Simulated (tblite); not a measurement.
# Run report: C5H10F2OSi, frequency calculation

The run: frequency calculation of C5H10F2OSi. Method and program: GFN2-xTB harmonic vibrations, gas phase (tblite 0.8.0).

It belongs to a series of runs on one base structure; here: H on C replaced by CH2F.

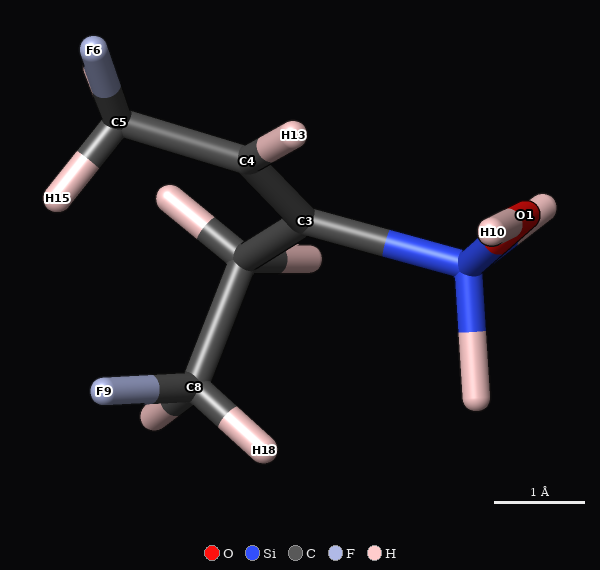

**Figure 1.** The structure (stick view, seen at a tilt; atoms are numbered from 1 in the order of the input). Bond lengths as drawn: C–C 1.33 to 1.52 Å, C–F 1.38 Å, C–H 1.08 to 1.10 Å, C–Si 1.89 Å, H–O 0.95 Å, H–Si 1.46 to 1.47 Å and O–Si 1.62 Å.

**Input file**
```
{"job": {"kind": "ir", "xc": "GFN2-xTB", "basis": "xTB"}, "charge": 0, "multiplicity": 1}
O      3.191522    -0.170646     0.363807
Si     1.890998    -1.113344     0.148862
C      0.363402    -0.119905    -0.359393
C      0.391039     1.207653    -0.438612
C     -0.746187     2.107403    -0.807157
F     -0.304741     3.403944    -0.930884
C     -0.895120    -0.900041    -0.637710
C     -1.674432    -1.170933     0.644673
F     -2.135759     0.004869     1.189858
H      3.197854     0.565808     0.969110
H      2.324507    -1.985693    -0.934403
H      1.581769    -1.854362     1.378653
H      1.305896     1.743904    -0.225670
H     -1.194432     1.839568    -1.772332
H     -1.522329     2.112265    -0.032730
H     -0.640016    -1.867277    -1.072987
H     -1.544804    -0.364422    -1.332549
H     -1.041777    -1.639641     1.403792
H     -2.557193    -1.789900     0.453375
```

The first line tells a small driver script what to run in tblite; the rest is the geometry in Å.

Machine: 1 CPU thread, shared host.

Run as:
```bash
OMP_NUM_THREADS=1 python <driver script> task.json out
```

**Output**
```
mode    cm-1     km/mol
  1      32.9      2.54
  2      52.4      7.86
  3      62.4      5.64
  4      88.2      1.59
  5     109.8      4.91
  6     162.3      2.02
  7     201.8      3.28
  8     219.4      3.12
  9     250.1    126.63
 10     288.0     10.53
 11     382.0      5.25
 12     395.7     11.42
 13     407.2      8.42
 14     484.8     34.94
 15     581.1     61.30
 16     619.7     18.44
 17     708.8     15.15
 18     748.5     82.16
 19     774.9    201.18
 20     782.0     29.77
 21     791.4    441.48
 22     894.7     12.79
 23     907.1    133.69
 24     942.4     83.48
 25     964.0     13.25
 26    1018.8     14.44
 27    1031.8    122.45
 28    1076.9     27.51
 29    1089.2      4.95
 30    1134.7      4.76
 31    1198.3     14.98
 32    1209.5      2.99
 33    1223.7      9.95
 34    1275.5      5.94
 35    1315.5      4.01
 36    1325.4     11.99
 37    1336.4      3.04
 38    1420.0      4.51
 39    1443.9      1.89
 40    1468.5      1.44
 41    1688.5     35.31
 42    2202.1    341.43
 43    2314.2    244.91
 44    2907.0     24.13
 45    2931.5     10.57
 46    2943.2     37.43
 47    2961.2     14.25
 48    2984.9     44.36
 49    2991.4     30.42
 50    3067.7     24.02
 51    3667.7     14.85
```

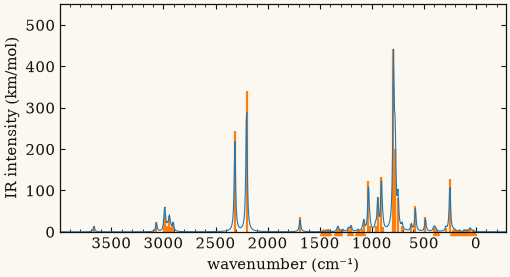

**Figure 2.** Harmonic infrared spectrum, unscaled: sticks (degenerate modes added up, dark ones marked on the axis) with a Lorentzian envelope of 16 cm⁻¹ full width, scaled to the tallest stick. 51 modes from 33 to 3668 cm⁻¹, none imaginary. The strongest line is at 791 cm⁻¹ (441 km/mol).

**Key numbers**

```csv
quantity,value
outcome,converged
total energy,−845.9990 eV
zero-point energy,87.3170 kcal/mol
wall time,0.75 s
peak memory,0.18 GiB
```

Hardware: one thread of Arm Neoverse V1. The machine was shared with other jobs.
